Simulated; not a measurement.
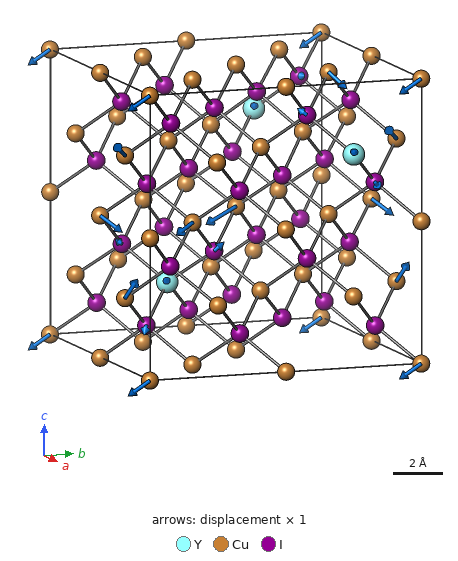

A relaxation of a defect cell of composition Y2Cu30I32. The starting structure is drawn; blue arrows show the displacements, at their true length.

The picture is a ball-and-stick view of the cell of the calculation (origin shifted), seen slightly off an axis.

All numbers below come from DFT, PBEsol, PAW, plane waves. (plane-wave cutoff 420 eV; k-point mesh 1 × 1 × 1; mesh shifted by (0.25, 0.25, 0.25); no spin polarisation; atoms relaxed in a fixed cell; force threshold 0.03 eV/Å; at most 80 steps)

Q: Which element moves most?

A: Copper: up to 1.77 Å, against 0.61 Å for iodine.

Q: What did the optimiser do to the structure, and how much energy did it gain?

A: After 40 geometry steps the energy has fallen by 9.685 eV per cell of the calculation. Largest force component: 2.8 eV/Å at the start, 0.011 eV/Å at the end. The forces were under the threshold at step 11, but the run went on from there. The largest move is that of a Cu atom, 1.77 Å along [−3 −2 −2]. Largest moves by element: Cu 1.77 Å, I 0.61 Å, Y 0.44 Å. The lattice vectors keep their values. Among the contacts that change: Cu–I 2.555 → 4.404 Å, Cu–Cu 4.202 → 2.356 Å, Cu–Cu 4.200 → 2.380 Å, Cu–Cu 4.177 → 2.360 Å. New bonds form, among them: Cu–Cu (4.17 → 2.37 Å), Cu–Cu (4.18 → 2.36 Å), Cu–Cu (4.18 → 2.37 Å), Cu–Cu (4.19 → 2.38 Å). Bonds break, among them: Cu–I (2.56 → 3.53 Å), Cu–I (2.56 → 4.40 Å), Cu–I (2.58 → 3.53 Å), Cu–I (2.58 → 3.65 Å). Bond angles that change, for instance: Cu–I–Cu 110.8° → 60.3°, Cu–I–Cu 110.8° → 60.8°, Y–I–Cu 110.8° → 62.6°.

Cost: the PBEsol relaxation behind this (64 atoms in its input) took 51 s on one NVIDIA GB200 GPU, with 8 threads of Arm Neoverse V2. Launch command: `dft run in.yaml --threads 8 --pin off --max-ram 118750MiB --runs-dir r --events-out ev --progress --plain --backend cuda --devices 0, --max-vram 170GiB`. The host was shared with other jobs. The program was a development build.
